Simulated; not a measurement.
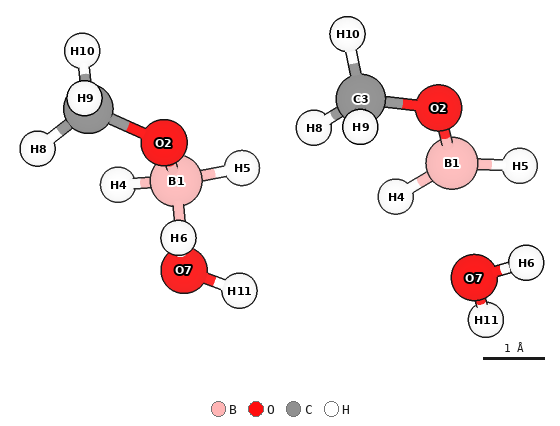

Two geometries of CH7BO2 (started from a transition state, displaced along its imaginary mode), drawn at one scale. One is the start of a relaxation, the other its converged end. Style: ball-and-stick. Shown from a free direction.

Theory: RKS PBE0-D4/def2-TZVP. (force threshold 0.005 eV/Å; at most 200 steps)

> Which of the two is the end point?

The right one is the relaxed one. The largest move after the best rigid fit is that of H6, 1.20 Å. Largest moves by element: H 1.20 Å, O 0.69 Å, B 0.30 Å, C 0.23 Å. Near-neighbour distances that change, for instance: B1–H6 1.725 → 2.651 Å, B1–O7 1.673 → 2.323 Å, H6–O7 0.856 → 0.961 Å, B1–O2 1.449 → 1.351 Å. Bonds break, among them: B1–O7 (1.67 → 2.32 Å). Bond angles that change, for instance: H6–O7–H11 111.3° → 105.5°, H4–B1–H5 117.1° → 121.7°, O2–B1–H4 117.2° → 120.6°. Among other motions, groups turn about O2–C3 by about 60°, B1–O2 by about 25°. Over 35 accepted moves (42 points after the start) the energy falls by 88.4 kJ/mol. The largest force component goes from 9.9 to 0.00066 eV/Å. The line search rejected the trial steps at points 5, 10, 12, 16, 20, 28, 37 of the run, counted from 0. The forces were under the threshold at step 38 (counted from 0), but the run went on from there. The run took 71 s on 4 threads of Arm Neoverse V1 (shared host).
